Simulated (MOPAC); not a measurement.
# BF2 (SMILES F[B]F) at PM6-DH2X

Aim: the adiabatic ionisation energy of BF2 at PM6-DH2X, from 2 runs. 

The calculation is run with MOPAC 23.2.5.

9 further runs of the same task are left out: 9 set aside as unsound or not needed.

**1. The molecule**

BF2: 3 atoms, total charge 0, spin state doublet. As SMILES, `F[B]F`. All atoms were displaced at random from a relaxed shape. The run starts from this shape.

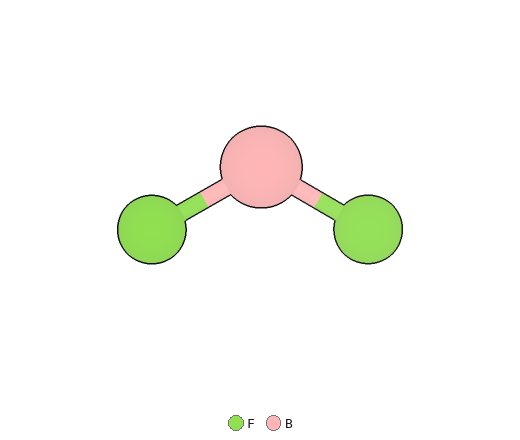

Viewed from a chosen angle; fluorine green, boron pink.

**2. A geometry optimisation at PM6-DH2X**

job.mop reads:

```
PM6-DH2X UHF CYCLES=300 EF DISP BONDS PRECISE GNORM=0.01 AUX(PRECISION=6) T=10M THREADS=1
BF2

F      0.503107    -1.036925     0.163795
B      0.290360     0.254629     0.182406
F     -0.809038     0.760743    -0.368957
```

Run with:

```console
$ mopac job.mop
```

job.out:

```text
MOPAC v23.2.5
PM6-DH2X CALCULATION RESULTS

 *  PM6-DH2X   - CORRECT DISPERSION, HALOGEN AND HYDROGEN BOND TERMS USING PM6-DH2X
 *  UHF        - UNRESTRICTED HARTREE-FOCK CALCULATION
 *  PRECISE    - TIGHTER CRITERIA TO BE USED
 *  EF         - USE EF ROUTINE FOR MINIMUM SEARCH
 *  THREADS=1  - MULTI-THREADING NOT USED
 *  CYCLES=    - DO A MAXIMUM OF 300 STEPS
 *  GNORM      - EXIT WHEN GRADIENT NORM DROPS BELOW 0.010
 *  AUX        - OUTPUT AUXILIARY INFORMATION
 *  DISP       - PRINT DISPERSION AND HYDROGEN BOND ENERGIES
 *  BONDS      - FINAL BOND-ORDER MATRIX TO BE PRINTED
PM6-DH2X UHF CYCLES=300 EF DISP BONDS PRECISE GNORM=0.01 AUX(PRECISION=6) T=10M THREADS=1
 BF2

   ATOM   CHEMICAL          X               Y               Z
  NUMBER   SYMBOL      (ANGSTROMS)     (ANGSTROMS)     (ANGSTROMS)

     1       F          0.50310700  *  -1.03692500  *   0.16379500  *
     2       B          0.29036000  *   0.25462900  *   0.18240600  *
     3       F         -0.80903800  *   0.76074300  *  -0.36895700  *

          CARTESIAN COORDINATES

    NO.       ATOM           X           Y           Z

     1         F          0.5031     -1.0369      0.1638
     2         B          0.2904      0.2546      0.1824
     3         F         -0.8090      0.7607     -0.3690

           Empirical Formula: F2 B  =     3 atoms

      MOLECULAR POINT GROUP   :   C2v

          UHF CALCULATION, NO. OF ALPHA ELECTRONS =    9
                           NO. OF BETA  ELECTRONS =    8

          Geometry optimization using EF

          DIAGONAL MATRIX USED AS START HESSIAN

 CYCLE:     1 TIME:   0.000 TIME LEFT: 10.00M  GRAD.:    32.991 HEAT: -134.0003
 CYCLE:     2 TIME:   0.008 TIME LEFT: 10.00M  GRAD.:     6.696 HEAT: -134.3460
 CYCLE:     3 TIME:   0.000 TIME LEFT: 10.00M  GRAD.:     4.641 HEAT: -134.3586
 CYCLE:     4 TIME:   0.000 TIME LEFT: 10.00M  GRAD.:     2.457 HEAT: -134.3778
 CYCLE:     5 TIME:   0.000 TIME LEFT: 10.00M  GRAD.:     0.763 HEAT: -134.3876
 CYCLE:     6 TIME:   0.000 TIME LEFT: 10.00M  GRAD.:     0.100 HEAT: -134.3891
 CYCLE:     7 TIME:   0.000 TIME LEFT: 10.00M  GRAD.:     0.011 HEAT: -134.3891
 CYCLE:     8 TIME:   0.000 TIME LEFT: 10.00M  GRAD.:     0.005 HEAT: -134.3891

     GRADIENT =  0.00510 IS LESS THAN CUTOFF =  0.01000

 -------------------------------------------------------------------------------
 PM6-DH2X UHF CYCLES=300 EF DISP BONDS PRECISE GNORM=0.01 AUX(PRECISION=6) T=10M THREADS=1
 BF2

     GEOMETRY OPTIMISED USING EIGENVECTOR FOLLOWING (EF).
     SCF FIELD WAS ACHIEVED

                              PM6-DH2X CALCULATION

          FINAL HEAT OF FORMATION =       -134.38907 KCAL/MOL =    -562.28387 KJ/MOL

          TOTAL ENERGY            =     -23042.14769 KCAL/MOL = ELECTRONIC ENERGY + CORE-CORE REPULSION
          ENERGY OF ATOMS         =      22907.76379 KCAL/MOL
                              SUM =       -134.38390 KCAL/MOL
          DISPERSION ENERGY       =         -0.00517 KCAL/MOL
                              SUM =       -134.38907 KCAL/MOL = FINAL HEAT OF FORMATION

          TOTAL ENERGY            =       -999.20209 EV
          ELECTRONIC ENERGY       =      -1601.08229 EV
          CORE-CORE REPULSION     =        601.88019 EV
          COSMO AREA              =         69.48 SQUARE ANGSTROMS
          COSMO VOLUME            =         51.40 CUBIC ANGSTROMS

          GRADIENT NORM           =          0.00510          =       0.00294 PER ATOM
          IONIZATION POTENTIAL    =          9.084500 EV
          ALPHA SOMO LUMO (EV)    =         -9.084  0.469
          BETA  SOMO LUMO (EV)    =        -15.378 -0.991
          NO. OF ALPHA ELECTRONS  =          9
          NO. OF BETA  ELECTRONS  =          8
          MOLECULAR WEIGHT        =         48.8068         POINT GROUP:  C2v

          MOLECULAR DIMENSIONS (Angstroms)

            Atom       Atom       Distance
            F     3    F     1     2.24606
            B     2    F     3     0.66139
            F     3    F     1     0.00000

          SCF CALCULATIONS        =         11

          WALL-CLOCK TIME         =      0.016 SECONDS
          COMPUTATION TIME        =      0.016 SECONDS

   ATOM   CHEMICAL          X               Y               Z
  NUMBER   SYMBOL      (ANGSTROMS)     (ANGSTROMS)     (ANGSTROMS)

     1       F          0.49077899  *  -1.02438740  *   0.15833275  *
     2       B          0.28780809  *   0.26281070  *   0.18186177  *
     3       F         -0.79478503  *   0.74203379  *  -0.36308423  *

                             CARTESIAN COORDINATES

   1    F        0.490778985    -1.024387395     0.158332746
   2    B        0.287808090     0.262810702     0.181861774
   3    F       -0.794785034     0.742033792    -0.363084226

           Empirical Formula: F2 B  =     3 atoms

      MOLECULAR POINT GROUP   :   C2v

          ALPHA EIGENVALUES
 -41.56847 -41.33820 -18.96462 -17.00450 -16.78539 -16.57921 -15.47082 -15.23765
  -9.08450   0.46948   2.98707   3.79152

           BETA EIGENVALUES
 -41.35715 -41.13148 -18.84508 -16.92724 -16.86060 -16.43889 -15.65909 -15.37778
  -0.99115   1.25588   3.44300   4.84238

              NET ATOMIC CHARGES AND DIPOLE CONTRIBUTIONS

  ATOM NO.   TYPE          CHARGE      No. of ELECS.   s-Pop       p-Pop
    1          F          -0.285704        7.2857     1.94474     5.34097
    2          B           0.571407        2.4286     1.21095     1.21765
    3          F          -0.285704        7.2857     1.94474     5.34097
 DIPOLE           X         Y         Z       TOTAL
 POINT-CHG.     1.207     1.109     0.780     1.815
 HYBRID        -0.433    -0.398    -0.280     0.652
 SUM            0.774     0.711     0.500     1.163

          ATOMIC ORBITAL ELECTRON POPULATIONS

     Atom    s        px        py        pz
    1  F   1.94474   1.92429   1.50670   1.90999
    2  B   1.21095   0.43780   0.50588   0.27397
    3  F   1.94474   1.62282   1.88718   1.83097

                    (SZ)    =    0.500000
                    (S**2)  =    0.751510

          ATOMIC ORBITAL SPIN POPULATIONS

    Atom   Total    s     px     py     pz
         Atomic
    1  F  0.0818  0.001 -0.001  0.083 -0.002
    2  B  0.8364  0.514  0.139  0.115  0.069
    3  F  0.0818  0.001  0.071 -0.007  0.017

          BONDING CONTRIBUTION OF EACH ALPHA M.O.

  0.1442  0.1301  0.4797  0.4023  0.2898  0.0519  0.1084  0.2429  0.1333 -0.3982
 -0.8078 -0.7767

          BONDING CONTRIBUTION OF EACH BETA  M.O.

  0.1472  0.1391  0.6516  0.5286  0.2504  0.2610  0.0919  0.2504 -0.5746 -0.3422
 -0.6772 -0.7261

            (VALENCIES)   BOND ORDERS

     1  F     (1.109)     2  B 1.007     3  F 0.038

     2  B     (2.769)     1  F 1.007     3  F 1.007

     3  F     (1.109)     2  B 1.007     1  F 0.038

 *                    *
 * JOB ENDED NORMALLY *
 *                    *

 TOTAL JOB TIME:             0.02 SECONDS

 == MOPAC DONE ==
```

It took 0.04 s on 1 thread of Arm Neoverse V1, shared host.

The path in brief:

```
step  energy from the first frame kept (eV)  largest force (eV/Å)
   0                                 0.0000                1.0829
   1                                -0.0150                0.1974
   2                                -0.0155                0.1600
   3                                -0.0164                0.0754
   4                                -0.0168                0.0239
   5                                -0.0169                0.0029
   6                                -0.0169                0.0003
   7                                -0.0169                0.0002
```

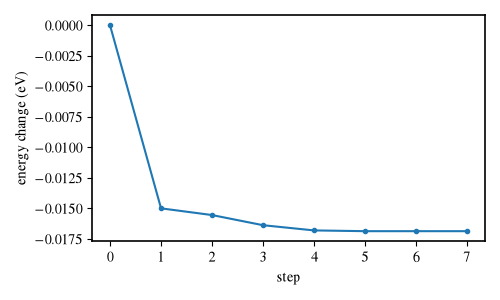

Energy along the run.

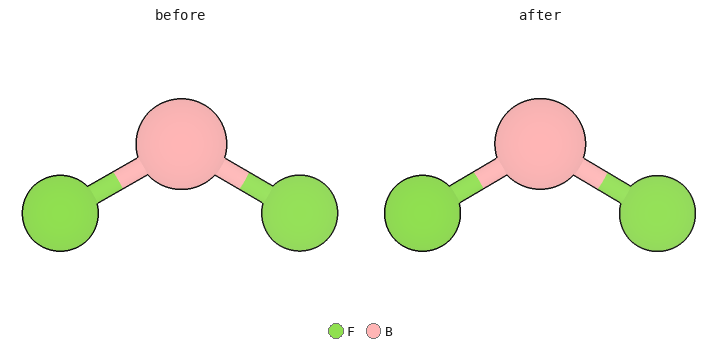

Before and after, at one scale.

After the run. Bond lengths: F1–B2 1.303 Å, B2–F3 1.303 Å. Angles: F1–B2–F3 119.0°.

**3. The singlet cation: a geometry optimisation at PM6-DH2X**

input.mop reads:

```
PM6-DH2X GNORM=0.05 CYCLES=300 CHARGE=1 DISP AUX(PRECISION=9) THREADS=1
BF2 charge 1

F      0.490779 +1    -1.024387 +1     0.158333 +1
B      0.287808 +1     0.262811 +1     0.181862 +1
F     -0.794785 +1     0.742034 +1    -0.363084 +1
```

Run with:

```console
$ mopac input.mop
```

input.out:

```text
MOPAC v23.2.5
PM6-DH2X CALCULATION RESULTS

 *  PM6-DH2X   - CORRECT DISPERSION, HALOGEN AND HYDROGEN BOND TERMS USING PM6-DH2X
 *
 *
 *
 *                 CHARGE ON SYSTEM = +1
 *
 *
 *
 *  THREADS=1  - MULTI-THREADING NOT USED
 *  CYCLES=    - DO A MAXIMUM OF 300 STEPS
 *  GNORM      - EXIT WHEN GRADIENT NORM DROPS BELOW 0.050
 *  AUX        - OUTPUT AUXILIARY INFORMATION
 *  DISP       - PRINT DISPERSION AND HYDROGEN BOND ENERGIES
PM6-DH2X GNORM=0.05 CYCLES=300 CHARGE=1 DISP AUX(PRECISION=9) THREADS=1
 BF2 charge 1

   ATOM   CHEMICAL          X               Y               Z
  NUMBER   SYMBOL      (ANGSTROMS)     (ANGSTROMS)     (ANGSTROMS)

     1       F          0.49077900  *  -1.02438700  *   0.15833300  *
     2       B          0.28780800  *   0.26281100  *   0.18186200  *
     3       F         -0.79478500  *   0.74203400  *  -0.36308400  *

          CARTESIAN COORDINATES

    NO.       ATOM           X           Y           Z

     1         F          0.4908     -1.0244      0.1583
     2         B          0.2878      0.2628      0.1819
     3         F         -0.7948      0.7420     -0.3631

           Empirical Formula: F2 B  =     3 atoms

      MOLECULAR POINT GROUP   :   C2v

      RHF CALCULATION, NO. OF DOUBLY OCCUPIED LEVELS = 8

          Geometry optimization using EF

          DIAGONAL MATRIX USED AS START HESSIAN

 CYCLE:     1 TIME:   0.000 TIME LEFT:  2.00D  GRAD.:   121.979 HEAT:  73.03477
 CYCLE:     2 TIME:   0.000 TIME LEFT:  2.00D  GRAD.:    80.795 HEAT:  66.78867
 CYCLE:     3 TIME:   0.008 TIME LEFT:  2.00D  GRAD.:   137.881 HEAT:  61.87055
 CYCLE:     4 TIME:   0.000 TIME LEFT:  2.00D  GRAD.:    90.887 HEAT:  55.54044
 CYCLE:     5 TIME:   0.000 TIME LEFT:  2.00D  GRAD.:    36.137 HEAT:  52.84515
 CYCLE:     6 TIME:   0.000 TIME LEFT:  2.00D  GRAD.:    18.037 HEAT:  51.41111
 CYCLE:     7 TIME:   0.000 TIME LEFT:  2.00D  GRAD.:    12.555 HEAT:  50.57775
 CYCLE:     8 TIME:   0.000 TIME LEFT:  2.00D  GRAD.:     2.693 HEAT:  50.48184
 CYCLE:     9 TIME:   0.000 TIME LEFT:  2.00D  GRAD.:     0.568 HEAT:  50.47250
 CYCLE:    10 TIME:   0.000 TIME LEFT:  2.00D  GRAD.:     0.089 HEAT:  50.47192
 CYCLE:    11 TIME:   0.000 TIME LEFT:  2.00D  GRAD.:     0.064 HEAT:  50.47191
 CYCLE:    12 TIME:   0.000 TIME LEFT:  2.00D  GRAD.:     0.131 HEAT:  50.47195
 CYCLE:    13 TIME:   0.000 TIME LEFT:  2.00D  GRAD.:     0.061 HEAT:  50.47191
 CYCLE:    14 TIME:   0.008 TIME LEFT:  2.00D  GRAD.:     0.060 HEAT:  50.47191
 CYCLE:    15 TIME:   0.000 TIME LEFT:  2.00D  GRAD.:     0.056 HEAT:  50.47191
 CYCLE:    16 TIME:   0.000 TIME LEFT:  2.00D  GRAD.:     0.071 HEAT:  50.47192
 CYCLE:    17 TIME:   0.000 TIME LEFT:  2.00D  GRAD.:     0.057 HEAT:  50.47190
 CYCLE:    18 TIME:   0.000 TIME LEFT:  2.00D  GRAD.:     0.067 HEAT:  50.47192
 CYCLE:    19 TIME:   0.000 TIME LEFT:  2.00D  GRAD.:     0.057 HEAT:  50.47191
 CYCLE:    20 TIME:   0.000 TIME LEFT:  2.00D  GRAD.:     0.066 HEAT:  50.47192
 CYCLE:    21 TIME:   0.000 TIME LEFT:  2.00D  GRAD.:     0.056 HEAT:  50.47191
 CYCLE:    22 TIME:   0.000 TIME LEFT:  2.00D  GRAD.:     0.066 HEAT:  50.47192

 HEAT OF FORMATION IS ESSENTIALLY STATIONARY

 -------------------------------------------------------------------------------
 PM6-DH2X GNORM=0.05 CYCLES=300 CHARGE=1 DISP AUX(PRECISION=9) THREADS=1
 BF2 charge 1

     GEOMETRY OPTIMISED USING EIGENVECTOR FOLLOWING (EF).
     SCF FIELD WAS ACHIEVED

                              PM6-DH2X CALCULATION

          FINAL HEAT OF FORMATION =         50.47192 KCAL/MOL =     211.17449 KJ/MOL

          TOTAL ENERGY            =     -22857.27817 KCAL/MOL = ELECTRONIC ENERGY + CORE-CORE REPULSION
          ENERGY OF ATOMS         =      22907.76379 KCAL/MOL
                              SUM =         50.48561 KCAL/MOL
          DISPERSION ENERGY       =         -0.01370 KCAL/MOL
                              SUM =         50.47192 KCAL/MOL = FINAL HEAT OF FORMATION

          TOTAL ENERGY            =       -991.18539 EV
          ELECTRONIC ENERGY       =      -1576.17092 EV
          CORE-CORE REPULSION     =        584.98553 EV
          COSMO AREA              =         68.90 SQUARE ANGSTROMS
          COSMO VOLUME            =         50.57 CUBIC ANGSTROMS

          GRADIENT NORM           =          0.06592          =       0.03806 PER ATOM
          IONIZATION POTENTIAL    =         23.350070 EV
          HOMO LUMO ENERGIES (EV) =        -23.350 -6.916
          NO. OF FILLED LEVELS    =          8
          MOLECULAR WEIGHT        =         48.8068         POINT GROUP:  D*h

          MOLECULAR DIMENSIONS (Angstroms)

            Atom       Atom       Distance
            F     3    F     1     2.51159
            B     2    F     1     0.00048
            F     3    F     1     0.00000

          SCF CALCULATIONS        =         24

          WALL-CLOCK TIME         =      0.016 SECONDS
          COMPUTATION TIME        =      0.023 SECONDS

   ATOM   CHEMICAL          X               Y               Z
  NUMBER   SYMBOL      (ANGSTROMS)     (ANGSTROMS)     (ANGSTROMS)

     1       F          0.68464367  *  -1.02051508  *   0.26533443  *
     2       B         -0.03131840  *  -0.03032312  *  -0.02438056  *
     3       F         -0.74792696  *   0.95927835  *  -0.31451301  *

                             CARTESIAN COORDINATES

   1    F        0.684643672    -1.020515075     0.265334432
   2    B       -0.031318402    -0.030323121    -0.024380560
   3    F       -0.747926959     0.959278349    -0.314513005

           Empirical Formula: F2 B  =     3 atoms

      MOLECULAR POINT GROUP   :   D*h

                  EIGENVALUES
 -50.96446 -49.29956 -25.72790 -24.72322 -24.72322 -24.16608 -23.35007 -23.35007
  -6.91553  -5.61193  -5.61193  -1.33318

              NET ATOMIC CHARGES AND DIPOLE CONTRIBUTIONS

  ATOM NO.   TYPE          CHARGE      No. of ELECS.   s-Pop       p-Pop
    1          F          -0.112067        7.1121     1.94364     5.16842
    2          B           1.224134        1.7759     0.83355     0.94232
    3          F          -0.112067        7.1121     1.94364     5.16842
 DIPOLE           X         Y         Z       TOTAL
 POINT-CHG.     0.002     0.001     0.001     0.002
 HYBRID         0.000     0.000     0.000     0.001
 SUM            0.002     0.002     0.001     0.003

          ATOMIC ORBITAL ELECTRON POPULATIONS

     Atom    s        px        py        pz
    1  F   1.94364   1.72734   1.56692   1.87417
    2  B   0.83355   0.31123   0.41773   0.21336
    3  F   1.94364   1.72691   1.56746   1.87405

 *                    *
 * JOB ENDED NORMALLY *
 *                    *

 TOTAL JOB TIME:             0.02 SECONDS

 == MOPAC DONE ==
```

Run time: 0.04 s. Hardware: 1 thread of Arm Neoverse V1, shared host.

The path in brief:

```
step  energy from the first frame kept (eV)  largest force (eV/Å)
   0                                 0.0000                4.1904
   1                                -0.2709                2.6925
   2                                -0.4841                4.3985
   3                                -0.7586                2.6286
   4                                -0.8755                1.0730
   5                                -0.9377                0.6206
   6                                -0.9738                0.3800
   7                                -0.9780                0.0932
   8                                -0.9784                0.0200
   9                                -0.9784                0.0025
  10                                -0.9784                0.0022
  11                                -0.9784                0.0041
  12                                -0.9784                0.0021
  13                                -0.9784                0.0021
  14                                -0.9784                0.0020
  15                                -0.9784                0.0025
  16                                -0.9784                0.0020
  17                                -0.9784                0.0023
  18                                -0.9784                0.0020
  19                                -0.9784                0.0023
  20                                -0.9784                0.0020
  21                                -0.9784                0.0023
```

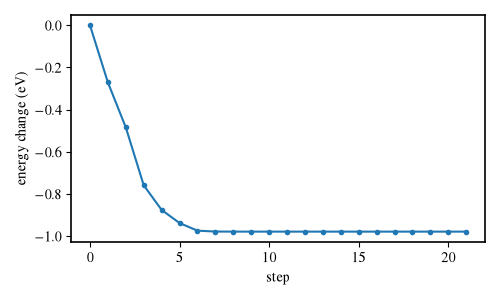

Energy along the run.

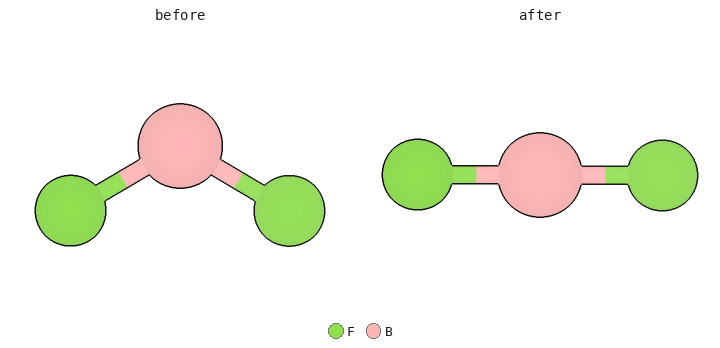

Before and after, at one scale.

After the run. Bond lengths: F1–B2 1.256 Å, B2–F3 1.256 Å. Angles: F1–B2–F3 180.0°.

**4. Outcome**

At PM6-DH2X:

| quantity | value |
| --- | --- |
| run 1, PM6-DH2X: total energy at the end | -36.72000 Eh |
| run 1, PM6-DH2X: dipole moment | 1.16 D |
| run 1, PM6-DH2X: HOMO energy (over α and β) | -9.08 eV |
| run 1, PM6-DH2X: LUMO energy (over α and β) | -0.99 eV |
| run 1, PM6-DH2X: dispersion energy | -0.02 kJ/mol |
| run 1, PM6-DH2X: heat of formation | -134.4 kcal/mol |
| run 1, PM6-DH2X: ⟨S²⟩ | 0.752 |
| singlet cation: total energy at the end | -36.42539 Eh |
| singlet cation: HOMO energy | -23.35 eV |
| singlet cation: LUMO energy | -6.92 eV |
| singlet cation: HOMO–LUMO gap | 16.43 eV |
| singlet cation: dispersion energy | -0.06 kJ/mol |
| singlet cation: heat of formation | 50.5 kcal/mol |
| adiabatic ionisation energy (to the singlet cation, no zero-point term) | 8.016 eV |

The adiabatic ionisation energy (to the singlet cation, no zero-point term) is 8.02 eV (773 kJ/mol). The optimisation (run 1, PM6-DH2X) took 7 steps and changed the energy by -0.017 eV. The optimisation (singlet cation) took 21 steps and changed the energy by -0.978 eV.
